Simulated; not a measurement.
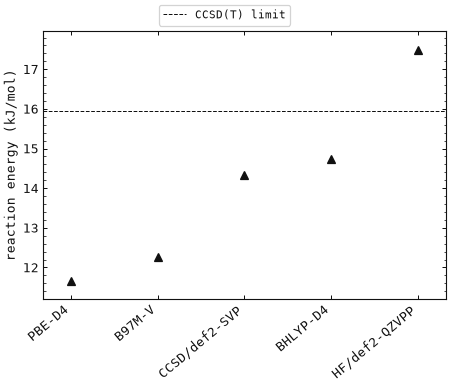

Electronic reaction energy of GeSiH₆S (S[SiH2][GeH3]) + PH₃O₂ (OPO) → GePH₅O₂ (O[P](O)[GeH3]) + SiH₄S ([SiH3]S) (SMILES in brackets) at several levels (functionals in def2-TZVPP unless a basis is named), isolated molecules at PBE0-D4 triple-zeta geometries, minima by their frequencies, no zero-point or thermal terms. The line is frozen-core CCSD(T) at the basis limit (MP2 extrapolated from triple and quadruple zeta, plus CCSD(T) less MP2 in a smaller set). The distance of CCSD/def2-SVP to the limit includes basis error.

**Which level comes closest to the line (CCSD(T) limit), and which misses most?**

Closest BHLYP-D4 (14.7 kJ/mol), against 15.9 kJ/mol; farthest PBE-D4 (11.7 kJ/mol).

**Give the values.**

```
        level  kJ/mol  less CCSD(T) limit
       PBE-D4    11.7                −4.3
       B97M-V    12.3                −3.7
CCSD/def2-SVP    14.3                −1.6
     BHLYP-D4    14.7                −1.2
HF/def2-QZVPP    17.5                 1.6
CCSD(T) limit    15.9                 0.0
```

Caveats: no scalar relativity up to krypton; outer-core shells are correlated without core-valence functions, which makes the correlated values less sure.
